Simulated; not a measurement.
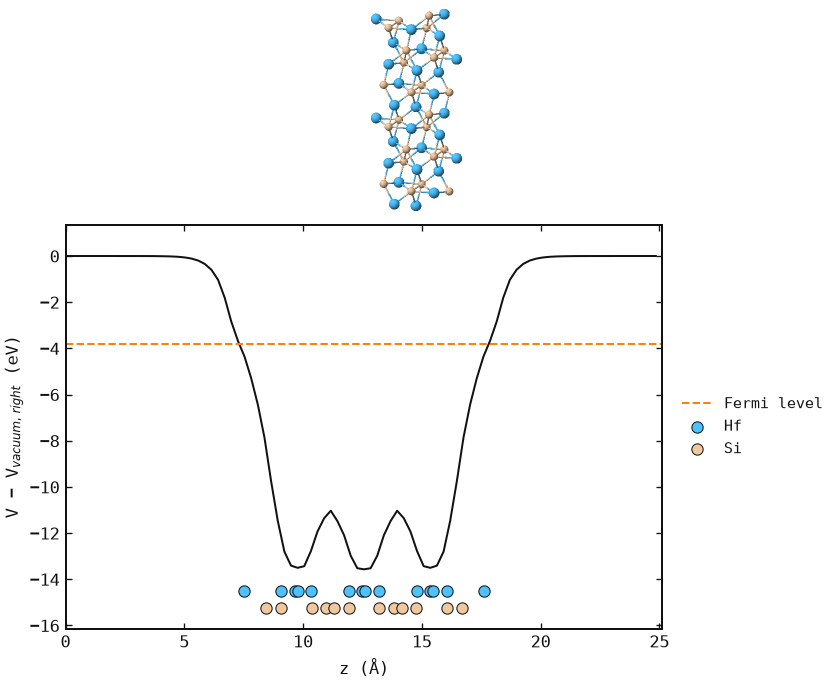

Plane-averaged electrostatic potential energy of an electron across the slab; circles at the bottom mark the heights of the atoms. The structure is drawn too.

Input of the run:

```
crystal:
  lattice:
    - [3.760208421, 0.0, 0.0]
    - [0.0, 12.4409297057, 0.0]
    - [0.0, 0.0, 25.1277980491]
  atoms:
    - { symbol: Hf, position: [0.25, 0.0970668945, 0.2984742231] }
    - { symbol: Si, position: [0.75, 0.7631879916, 0.3358635858] }
    - { symbol: Si, position: [0.75, 0.186432252, 0.3607832131] }
    - { symbol: Hf, position: [0.75, 0.5532818115, 0.3609709226] }
    - { symbol: Hf, position: [0.25, 0.3337385512, 0.3839667763] }
    - { symbol: Hf, position: [0.75, 0.9669588609, 0.3889966541] }
    - { symbol: Hf, position: [0.25, 0.7474156006, 0.4119925078] }
    - { symbol: Si, position: [0.25, 0.1142651601, 0.4121802174] }
    - { symbol: Si, position: [0.25, 0.5375094205, 0.4370998446] }
    - { symbol: Si, position: [0.75, 0.4135366976, 0.4493818706] }
    - { symbol: Si, position: [0.75, 0.8367809581, 0.4743014978] }
    - { symbol: Hf, position: [0.75, 0.2036305176, 0.4744892074] }
    - { symbol: Hf, position: [0.25, 0.9840872573, 0.4974850611] }
    - { symbol: Hf, position: [0.75, 0.6173075669, 0.5025149389] }
    - { symbol: Hf, position: [0.25, 0.3977643066, 0.5255107926] }
    - { symbol: Si, position: [0.25, 0.7646138661, 0.5256985022] }
    - { symbol: Si, position: [0.25, 0.1878581266, 0.5506181294] }
    - { symbol: Si, position: [0.75, 0.0638854037, 0.5629001554] }
    - { symbol: Si, position: [0.75, 0.4871296641, 0.5878197826] }
    - { symbol: Hf, position: [0.75, 0.8539792236, 0.5880074922] }
    - { symbol: Hf, position: [0.25, 0.6344359633, 0.6110033459] }
    - { symbol: Hf, position: [0.75, 0.2676562729, 0.6160332237] }
    - { symbol: Hf, position: [0.25, 0.0481130126, 0.6390290774] }
    - { symbol: Si, position: [0.25, 0.4149625722, 0.6392167869] }
    - { symbol: Si, position: [0.25, 0.8382068326, 0.6641364142] }
    - { symbol: Hf, position: [0.75, 0.5043279297, 0.7015257769] }
basis:
  ecutwfc: 420
kpoints:
  mp_grid: { grid: [9, 3, 1] }
hamiltonian:
  xc: pbesol
scf:
  occupations: { method: gaussian, width: 0.1 }
output:
  forces: true
  eigenvalues: true
  write_density: true
  write_potential: true
  elf: true
  volumetric_format: npy
efield:
  axis: 3
  dipole_correction: true
  ramp_width: 0.04
```

Launched with:
```bash
dft run input.yaml --threads 8 --pin off --max-ram 15360MiB --backend cpu --events-out ev --progress --plain --runs-dir out
```

### Read off the work function of each face.

The work function is 3.82 eV, the same on both faces. The two vacuum levels agree, so the slab has no net dipole along its normal.

### How thick are slab and vacuum?

The outermost atoms are 10.1 Å apart, which leaves 15.0 Å of vacuum in a cell 25.1 Å high.

The atoms aren't at rest in this cell (largest force 1.6 eV/Å), so the relaxed material can differ. Spin-orbit coupling is left out, which matters for Hf.

The PBEsol single point behind this (26 atoms in its input) needed 84 s (wall time) on 8 threads of Arm Neoverse V2, with a peak memory of 9.8 GiB. The host was shared with other jobs. The program was a development build.
